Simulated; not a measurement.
System: Cs₂H₄Pb.

```yaml
crystal:
  lattice:
    - [0.00000, 3.41998, 0.00000]
    - [-4.00407, 0.00000, 0.00000]
    - [0.00000, 0.00000, 19.86763]
  atoms:
    - { symbol: Cs, position: [0.00000, 0.00000, 0.17577] }
    - { symbol: Cs, position: [0.50000, 0.50000, 0.67577] }
    - { symbol: Cs, position: [0.50000, 0.50000, 0.32423] }
    - { symbol: Cs, position: [0.00000, 0.00000, 0.82423] }
    - { symbol: H, position: [0.00000, 0.00000, 0.35817] }
    - { symbol: H, position: [0.50000, 0.50000, 0.85817] }
    - { symbol: H, position: [0.50000, 0.50000, 0.14183] }
    - { symbol: H, position: [0.00000, 0.00000, 0.64183] }
    - { symbol: H, position: [0.00000, 0.50000, 0.44531] }
    - { symbol: H, position: [0.50000, 0.00000, 0.94531] }
    - { symbol: H, position: [0.50000, 0.00000, 0.05469] }
    - { symbol: H, position: [0.00000, 0.50000, 0.55469] }
    - { symbol: Pb, position: [0.00000, 0.50000, 0.00000] }
    - { symbol: Pb, position: [0.50000, 0.00000, 0.50000] }
```

Space group Immm; a cell that goes back to a database of computed crystals (as listed there, or changed since), not necessarily the ambient phase; started from the Mn2B4Mo-71 prototype, which need not be the ambient phase.

Level of theory: DFT, PBEsol, plane waves, PAW.

> What will maps of the valence pseudo-density and electron localisation function show?

Cs–H (2.95 Å): the density is about 0.14 e/Å³ at the midpoint; the ELF climbs to about 1 towards the hydrogen.

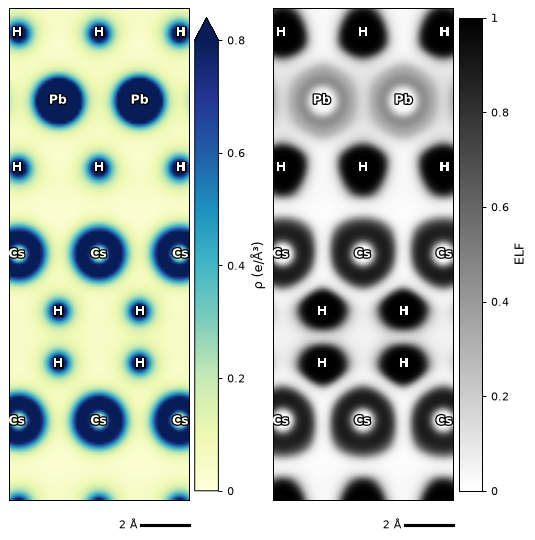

Computed valence pseudo-density and electron localisation function on the (010) plane of the conventional cell, in this order. 

Core electrons are frozen (PAW), and the valence fields are smoothed inside the atomic spheres.

A run of the PBEsol relaxation behind this (7 atoms in its input) took 69 s on 4 threads of Intel Xeon Platinum 8488C (Sapphire Rapids), with a peak memory of 0.87 GiB. Launch command: `dft run input.yaml --threads 4 --pin off --max-ram 4608MiB --backend cpu --events-out ev --progress --plain --runs-dir out`. The host was shared with other jobs. The program was a development build.
